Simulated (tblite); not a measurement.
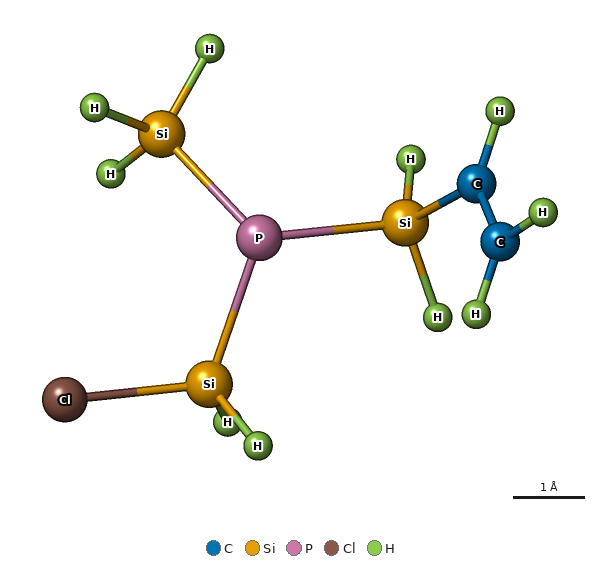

Fig. 1: The structure as given in the input (ball-and-stick view, seen at a tilt).

# Geometry relaxation of C₂H₁₀ClPSi₃ (part 1 of 4)

C₂H₁₀ClPSi₃, SMILES C=C[SiH2]P([SiH3])[SiH2]Cl, computed with GFN2-xTB geometry optimisation, gas phase (tblite 0.8.0).

It belongs to a series of runs on one base structure; here: H on Si replaced by Cl.

**The input**
```
{"job": {"kind": "relax", "xc": "GFN2-xTB", "basis": "xTB"}, "charge": 0, "multiplicity": 1}
C      3.063000    -0.378900     0.739600
C      2.483200     0.599200     0.019000
Si     1.003000     0.312700    -1.010600
P     -0.701500     0.086000     0.363600
Si    -2.146400     1.728500     0.243700
Si    -1.632300    -1.898800     0.165100
Cl    -3.439000    -2.077200     1.194500
H      3.954200    -0.124300     1.344600
H      2.650100    -1.379800     0.728000
H      2.899400     1.595900     0.050900
H      1.160400    -0.966600    -1.738300
H      0.774100     1.368500    -1.990800
H     -3.262700     1.378800    -0.642300
H     -2.636400     1.981100     1.611800
H     -1.545100     2.960500    -0.256200
H     -1.891100    -2.236900    -1.234500
H     -0.740000    -2.936400     0.700800
```

The first line tells a small driver script what to run in tblite; the rest is the geometry in Å.

Hardware: 1 CPU thread, shared host.

Launch command:
```bash
OMP_NUM_THREADS=1 python <driver script> task.json out
```

**What the program printed**
```
step      E/eV     max force
  0    -588.89569    1.867
  1    -588.99486    1.138
  2    -589.05078    0.556
  3    -589.07941    0.372
  4    -589.10017    0.495
  5    -589.11214    0.413
  6    -589.12094    0.214
  7    -589.12762    0.213
  8    -589.13462    0.233
  9    -589.14236    0.276
 10    -589.15030    0.234
 11    -589.15641    0.182
 12    -589.16005    0.153
 13    -589.16284    0.153
 14    -589.16641    0.209
 15    -589.17036    0.195
 16    -589.17434    0.198
 17    -589.17800    0.202
 18    -589.18069    0.138
 19    -589.18221    0.104
 20    -589.18321    0.086
 21    -589.18424    0.087
 22    -589.18589    0.146
 23    -589.18852    0.236
 24    -589.19182    0.249
 25    -589.19463    0.154
 26    -589.19645    0.114
 27    -589.19789    0.089
 28    -589.19933    0.149
 29    -589.20064    0.143
 30    -589.20165    0.083
 31    -589.20249    0.084
 32    -589.20336    0.100
 33    -589.20429    0.092
 34    -589.20508    0.070
 35    -589.20561    0.053
 36    -589.20601    0.051
 37    -589.20645    0.063
 38    -589.20702    0.069
 39    -589.20768    0.063
 40    -589.20830    0.076
 41    -589.20883    0.069
 42    -589.20936    0.057
 43    -589.20991    0.061
 44    -589.21039    0.051
 45    -589.21068    0.043
 46    -589.21087    0.037
 47    -589.21106    0.038
 48    -589.21134    0.048
 49    -589.21169    0.044
 50    -589.21204    0.043
 51    -589.21232    0.044
 52    -589.21257    0.047
 53    -589.21287    0.042
 54    -589.21317    0.037
 55    -589.21336    0.027
 56    -589.21347    0.019
 57    -589.21357    0.024
 58    -589.21373    0.033
 59    -589.21390    0.040
 60    -589.21404    0.028
 61    -589.21410    0.022
 62    -589.21415    0.020
 63    -589.21421    0.027
 64    -589.21433    0.043
 65    -589.21452    0.050
 66    -589.21474    0.044
 67    -589.21491    0.045
 68    -589.21507    0.033
 69    -589.21524    0.042
 70    -589.21544    0.040
 71    -589.21566    0.043
 72    -589.21586    0.050
 73    -589.21608    0.047
 74    -589.21636    0.065
 75    -589.21664    0.057
 76    -589.21683    0.033
 77    -589.21696    0.030
 78    -589.21712    0.035
 79    -589.21738    0.058
 80    -589.21785    0.085
 81    -589.21843    0.095
 82    -589.21892    0.056
 83    -589.21919    0.065
 84    -589.21959    0.048
 85    -589.21997    0.045
 86    -589.22094    0.046
 87    -589.22145    0.113
 88    -589.22247    0.070
 89    -589.22301    0.057
 90    -589.22360    0.090
 91    -589.22436    0.053
 92    -589.22533    0.058
 93    -589.22695    0.058
 94    -589.22762    0.053
 95    -589.22811    0.066
 96    -589.22854    0.069
 97    -589.22901    0.062
 98    -589.22944    0.053
 99    -589.22995    0.045
100    -589.23033    0.032
101    -589.23051    0.032
102    -589.23062    0.030
103    -589.23072    0.030
104    -589.23100    0.045
105    -589.23133    0.046
106    -589.23184    0.057
107    -589.23240    0.068
108    -589.23282    0.062
109    -589.23300    0.073
110    -589.23337    0.049
111    -589.23354    0.025
112    -589.23382    0.039
113    -589.23401    0.043
114    -589.23444    0.052
115    -589.23487    0.033
116    -589.23510    0.055
117    -589.23517    0.038
118    -589.23531    0.025
119    -589.23536    0.024
120    -589.23551    0.020
121    -589.23561    0.023
122    -589.23586    0.030
123    -589.23605    0.033
124    -589.23623    0.036
125    -589.23637    0.030
126    -589.23655    0.031
127    -589.23684    0.042
128    -589.23724    0.054
129    -589.23770    0.055
130    -589.23816    0.048
131    -589.23868    0.064
132    -589.23945    0.110
133    -589.24092    0.184
134    -589.23643    0.470
135    -589.24492    0.218
136    -589.24768    0.186
137    -589.24910    0.442
138    -589.25437    0.089
139    -589.25624    0.147
140    -589.25711    0.235
141    -589.25911    0.120
142    -589.26098    0.077
143    -589.26731    0.147
144    -589.26665    0.293
145    -589.27165    0.146
146    -589.27318    0.108
147    -589.27533    0.195
148    -589.27700    0.093
149    -589.27855    0.120
150    -589.27975    0.088
151    -589.28065    0.064
152    -589.28171    0.105
153    -589.28231    0.107
154    -589.28337    0.074
155    -589.28428    0.079
156    -589.28508    0.063
157    -589.28587    0.078
158    -589.28676    0.089
159    -589.28766    0.093
160    -589.28863    0.081
161    -589.28954    0.086
162    -589.29038    0.062
163    -589.29138    0.069
164    -589.29212    0.065
165    -589.29292    0.075
166    -589.29351    0.056
167    -589.29396    0.044
168    -589.29440    0.049
169    -589.29467    0.113
170    -589.29511    0.038
171    -589.29538    0.027
172    -589.29563    0.034
173    -589.29577    0.028
174    -589.29589    0.018
175    -589.29595    0.016
176    -589.29598    0.015
177    -589.29601    0.015
178    -589.29607    0.020
179    -589.29614    0.016
180    -589.29622    0.018
181    -589.29632    0.019
182    -589.29641    0.021
183    -589.29649    0.018
184    -589.29657    0.020
185    -589.29666    0.030
186    -589.29679    0.031
187    -589.29693    0.031
188    -589.29706    0.043
189    -589.29718    0.049
190    -589.29732    0.051
191    -589.29751    0.049
192    -589.29777    0.058
193    -589.29805    0.058
194    -589.29827    0.041
195    -589.29846    0.051
196    -589.29863    0.053
197    -589.29881    0.055
198    -589.29902    0.039
199    -589.29922    0.029
200    -589.29939    0.029
201    -589.29955    0.047
202    -589.29968    0.047
203    -589.29987    0.039
204    -589.30017    0.041
205    -589.30058    0.053
206    -589.30095    0.061
207    -589.30125    0.053
208    -589.30142    0.047
209    -589.30170    0.059
210    -589.30190    0.052
211    -589.30228    0.032
212    -589.30245    0.042
213    -589.30284    0.048
214    -589.30346    0.059
215    -589.30424    0.052
216    -589.30525    0.066
217    -589.30629    0.085
218    -589.30731    0.129
219    -589.30854    0.123
220    -589.30953    0.071
221    -589.31038    0.082
222    -589.31143    0.124
223    -589.31229    0.117
224    -589.31336    0.127
225    -589.31441    0.057
226    -589.31490    0.041
227    -589.31560    0.078
228    -589.31585    0.041
229    -589.31628    0.064
230    -589.31684    0.061
231    -589.31733    0.044
232    -589.31765    0.037
233    -589.31796    0.036
234    -589.31820    0.031
235    -589.31846    0.031
236    -589.31875    0.035
237    -589.31908    0.034
238    -589.31939    0.036
239    -589.31963    0.039
240    -589.31985    0.032
241    -589.32006    0.033
242    -589.32032    0.036
243    -589.32065    0.046
244    -589.32100    0.048
245    -589.32119    0.041
246    -589.32139    0.028
247    -589.32151    0.041
248    -589.32166    0.031
249    -589.32184    0.026
250    -589.32199    0.031
251    -589.32212    0.027
252    -589.32225    0.026
253    -589.32240    0.030
254    -589.32257    0.030
255    -589.32270    0.028
256    -589.32282    0.029
257    -589.32293    0.026
258    -589.32305    0.025
259    -589.32318    0.028
260    -589.32330    0.030
261    -589.32340    0.029
262    -589.32349    0.019
263    -589.32358    0.021
264    -589.32365    0.021
265    -589.32371    0.014
266    -589.32376    0.017
267    -589.32382    0.019
268    -589.32389    0.024
269    -589.32396    0.024
270    -589.32401    0.016
271    -589.32404    0.009
```

**Trajectory as extended XYZ (Å, eV, eV/Å), 48 of the 272 frames kept, from step=0 to step=271**
```
17
Properties=species:S:1:pos:R:3:forces:R:3 step=0 energy=-588.89569
C     3.0630   -0.3789    0.7396    0.1210   1.3300  -0.2510
C     2.4832    0.5992    0.0190    1.3050  -0.6560   1.1630
Si    1.0030    0.3127   -1.0106   -0.7860  -0.6300  -1.2930
P    -0.7015    0.0860    0.3636    0.0900  -0.1190   0.9430
Si   -2.1464    1.7285    0.2437   -0.6960   0.3350   0.0320
Si   -1.6323   -1.8988    0.1651   -0.6970  -0.4490   0.1010
Cl   -3.4390   -2.0772    1.1945    0.9010   0.2280  -0.4830
H     3.9542   -0.1243    1.3446   -0.6940  -0.6020  -0.3390
H     2.6501   -1.3798    0.7280    0.3240   0.1910   0.1570
H     2.8994    1.5959    0.0509    0.1320   0.0230   0.0830
H     1.1604   -0.9666   -1.7383   -0.0740   0.1400   0.0800
H     0.7741    1.3685   -1.9908   -0.0340   0.1570  -0.0180
H    -3.2627    1.3788   -0.6423   -0.0030   0.0010   0.0380
H    -2.6364    1.9811    1.6118    0.0880  -0.1210  -0.1870
H    -1.5451    2.9605   -0.2562    0.2040  -0.0390  -0.0520
H    -1.8911   -2.2369   -1.2345   -0.1330  -0.0140  -0.0410
H    -0.7400   -2.9364    0.7008   -0.0480   0.2250   0.0690
17
Properties=species:S:1:pos:R:3:forces:R:3 step=6 energy=-589.12094
C     3.0690   -0.3430    0.7365    0.0960  -0.0770   0.0720
C     2.4929    0.6050    0.0120    0.1400  -0.0440   0.0980
Si    0.9651    0.2841   -1.0429   -0.0920  -0.0700   0.0110
P    -0.6963    0.0772    0.4705    0.1060   0.0620   0.0320
Si   -2.1782    1.7376    0.2391   -0.0100  -0.1140   0.0150
Si   -1.6471   -1.9120    0.1470    0.1370   0.1420  -0.0840
Cl   -3.3728   -2.0456    1.1596   -0.0330   0.0940   0.0050
H     3.9409   -0.1778    1.3579   -0.1100   0.0800  -0.0690
H     2.6930   -1.3544    0.7468   -0.0210   0.0040  -0.0390
H     2.9169    1.6011    0.0606   -0.0570   0.0240  -0.0780
H     1.1481   -0.9928   -1.7582   -0.1170   0.1260   0.0450
H     0.7627    1.3903   -1.9958   -0.0630  -0.1150   0.1220
H    -3.2847    1.3750   -0.6512    0.0180   0.0110   0.0250
H    -2.6415    1.9709    1.6083   -0.0540  -0.0050  -0.0690
H    -1.5165    2.9453   -0.2638    0.0580  -0.1320  -0.0140
H    -1.9154   -2.2404   -1.2493   -0.0580   0.0030  -0.0920
H    -0.7433   -2.9085    0.7120    0.0590   0.0130   0.0190
17
Properties=species:S:1:pos:R:3:forces:R:3 step=12 energy=-589.16005
C     3.0808   -0.3496    0.7399    0.0110   0.0460   0.0090
C     2.5052    0.5932    0.0095    0.0150   0.0020  -0.0010
Si    0.9572    0.2698   -1.0078   -0.0440   0.0330  -0.0050
P    -0.6592    0.0907    0.5373   -0.0990  -0.1050  -0.0290
Si   -2.1814    1.7000    0.2400    0.0530  -0.0230   0.0100
Si   -1.6090   -1.8756    0.1103    0.0240  -0.0010   0.0250
Cl   -3.3372   -1.9801    1.1319   -0.0560   0.0680   0.0120
H     3.9369   -0.1619    1.3691    0.0290  -0.0090  -0.0040
H     2.7019   -1.3595    0.7413    0.0370  -0.0050   0.0260
H     2.9031    1.6012    0.0346    0.0300  -0.0440   0.0170
H     1.0862   -0.9783   -1.7600   -0.0520  -0.0900  -0.0030
H     0.7204    1.3617   -1.9506   -0.0660   0.0820  -0.0090
H    -3.2915    1.3687   -0.6520    0.0200  -0.0790  -0.0380
H    -2.6757    1.9648    1.5860   -0.0630   0.0100   0.0460
H    -1.4766    2.8718   -0.2741    0.0510   0.0060  -0.0390
H    -1.9420   -2.2284   -1.2767    0.0890   0.0970   0.0780
H    -0.7259   -2.8762    0.7103    0.0210   0.0130  -0.0960
17
Properties=species:S:1:pos:R:3:forces:R:3 step=17 energy=-589.17800
C     3.0911   -0.3482    0.7458   -0.0240  -0.0090  -0.0530
C     2.5089    0.5831    0.0058   -0.0650   0.0080  -0.0440
Si    0.9411    0.2674   -0.9976    0.0340   0.0010   0.0010
P    -0.6618    0.0748    0.5596    0.1000   0.1620   0.0670
Si   -2.1766    1.6800    0.2469   -0.0400   0.0630  -0.0160
Si   -1.6015   -1.8654    0.1134   -0.0900  -0.0500   0.0580
Cl   -3.3385   -1.9159    1.1196   -0.0400  -0.0170   0.0240
H     3.9483   -0.1512    1.3710    0.0220  -0.0020  -0.0180
H     2.7217   -1.3615    0.7501    0.0260  -0.0130   0.0560
H     2.9094    1.5898    0.0254    0.0030  -0.0030  -0.0030
H     1.0278   -0.9911   -1.7511   -0.0100   0.0330   0.0300
H     0.6688    1.3741   -1.9222   -0.0060  -0.0120   0.0450
H    -3.2735    1.3318   -0.6618    0.0660  -0.0460   0.0000
H    -2.7156    1.9640    1.5787    0.0280  -0.0020  -0.0640
H    -1.4378    2.8257   -0.2923   -0.0350  -0.0330   0.0310
H    -1.9188   -2.1811   -1.2735    0.0070   0.0200  -0.1200
H    -0.7001   -2.8642    0.6711    0.0240  -0.0990   0.0070
17
Properties=species:S:1:pos:R:3:forces:R:3 step=23 energy=-589.18852
C     3.0951   -0.3505    0.7353    0.0620  -0.0320   0.0810
C     2.5055    0.5767   -0.0034    0.0710  -0.0360   0.0520
Si    0.9356    0.2714   -0.9838   -0.2140  -0.0930  -0.0340
P    -0.6480    0.0877    0.6001   -0.0030  -0.0920  -0.0190
Si   -2.1730    1.6753    0.2416   -0.0060  -0.0670   0.0160
Si   -1.6069   -1.8597    0.1272    0.0840   0.1020  -0.0400
Cl   -3.3503   -1.8974    1.1200   -0.0090  -0.0460   0.0040
H     3.9573   -0.1410    1.3506    0.0310   0.0100  -0.0220
H     2.7378   -1.3680    0.7748   -0.0270   0.0330  -0.0420
H     2.9092    1.5800    0.0138    0.0370   0.0570  -0.0220
H     0.9936   -0.9892   -1.7375    0.0060   0.0540   0.0220
H     0.6399    1.3820   -1.8929    0.0120   0.0120   0.0040
H    -3.2419    1.2835   -0.6802    0.0380  -0.0140  -0.0110
H    -2.7317    1.9699    1.5598   -0.0060   0.0150  -0.0280
H    -1.4297    2.8114   -0.2954   -0.0100   0.0620  -0.0190
H    -1.8954   -2.1333   -1.2843   -0.0060   0.0470   0.0460
H    -0.7040   -2.8868    0.6432   -0.0600  -0.0110   0.0150
17
Properties=species:S:1:pos:R:3:forces:R:3 step=29 energy=-589.20064
C     3.1124   -0.3509    0.7345   -0.0020   0.0150  -0.0260
C     2.5044    0.5624   -0.0081    0.0170   0.0390   0.0200
Si    0.8987    0.2665   -0.9497    0.1360   0.0350   0.0280
P    -0.6318    0.0863    0.6712   -0.0300  -0.0070   0.0280
Si   -2.1589    1.6537    0.2332    0.0170   0.0080   0.0060
Si   -1.5988   -1.8331    0.1370   -0.0250  -0.0440  -0.0120
Cl   -3.3519   -1.9001    1.1115   -0.0330  -0.0270   0.0050
H     3.9948   -0.1274    1.3167   -0.0140  -0.0400  -0.0280
H     2.7486   -1.3650    0.7937    0.0140   0.0200   0.0100
H     2.9148    1.5659   -0.0183    0.0010  -0.0080  -0.0330
H     0.9492   -0.9774   -1.7215   -0.0090  -0.0290  -0.0220
H     0.6067    1.3910   -1.8454   -0.0050  -0.0110   0.0180
H    -3.1808    1.2090   -0.7146    0.0000  -0.0010  -0.0240
H    -2.7576    1.9846    1.5209   -0.0510   0.0000   0.0340
H    -1.4365    2.8074   -0.3016   -0.0010   0.0000  -0.0260
H    -1.8726   -2.0421   -1.2857   -0.0280   0.0350  -0.0090
H    -0.7477   -2.9189    0.6152    0.0100   0.0140   0.0290
17
Properties=species:S:1:pos:R:3:forces:R:3 step=35 energy=-589.20561
C     3.1258   -0.3469    0.7313    0.0070   0.0120  -0.0220
C     2.5151    0.5699   -0.0038    0.0050  -0.0110  -0.0520
Si    0.9047    0.2637   -0.9291   -0.0240   0.0150   0.0230
P    -0.6309    0.0784    0.6965   -0.0080   0.0270  -0.0080
Si   -2.1542    1.6486    0.2365    0.0010   0.0010  -0.0120
Si   -1.6082   -1.8336    0.1408   -0.0340   0.0100   0.0230
Cl   -3.3670   -1.9213    1.1083    0.0010  -0.0130  -0.0160
H     4.0202   -0.1382    1.2969    0.0360   0.0040   0.0040
H     2.7514   -1.3559    0.8004   -0.0100   0.0050   0.0130
H     2.9305    1.5699   -0.0443    0.0280  -0.0140   0.0220
H     0.9330   -0.9739   -1.7177    0.0220   0.0060   0.0210
H     0.5962    1.3894   -1.8174    0.0060   0.0000   0.0100
H    -3.1477    1.1832   -0.7339   -0.0080   0.0080   0.0050
H    -2.7882    1.9878    1.5091   -0.0020  -0.0210  -0.0270
H    -1.4442    2.8054   -0.3146    0.0010  -0.0360   0.0230
H    -1.8795   -1.9886   -1.2895   -0.0170  -0.0170   0.0130
H    -0.7640   -2.9259    0.6195   -0.0040   0.0220  -0.0200
17
Properties=species:S:1:pos:R:3:forces:R:3 step=40 energy=-589.20830
C     3.1408   -0.3442    0.7216    0.0100  -0.0190   0.0340
C     2.5312    0.5708   -0.0168   -0.0090   0.0030   0.0750
Si    0.9021    0.2665   -0.9096    0.0150  -0.0010  -0.0230
P    -0.6352    0.0801    0.7135    0.0090  -0.0200   0.0210
Si   -2.1556    1.6412    0.2331   -0.0320  -0.0100  -0.0100
Si   -1.6230   -1.8256    0.1476    0.0220   0.0180  -0.0160
Cl   -3.3829   -1.9381    1.1025   -0.0300   0.0030   0.0190
H     4.0435   -0.1429    1.2794    0.0010   0.0130  -0.0360
H     2.7515   -1.3463    0.8118    0.0090   0.0000  -0.0170
H     2.9530    1.5683   -0.0545    0.0190  -0.0160  -0.0450
H     0.9318   -0.9682   -1.7030    0.0110  -0.0010   0.0260
H     0.5902    1.3909   -1.7957   -0.0070   0.0300  -0.0100
H    -3.1354    1.1704   -0.7464   -0.0280  -0.0020  -0.0200
H    -2.8116    1.9794    1.4927   -0.0080  -0.0090   0.0030
H    -1.4415    2.7920   -0.3150    0.0250   0.0270   0.0060
H    -1.8928   -1.9643   -1.2845   -0.0130  -0.0170   0.0030
H    -0.7732   -2.9179    0.6123    0.0060  -0.0010  -0.0100
```

Cost: the GFN2-xTB geometry optimisation behind this (17 atoms in its input) took 2.7 s of wall time on one thread of Arm Neoverse V2, with a peak memory of 0.18 GiB. The machine was shared, so the time is rough.
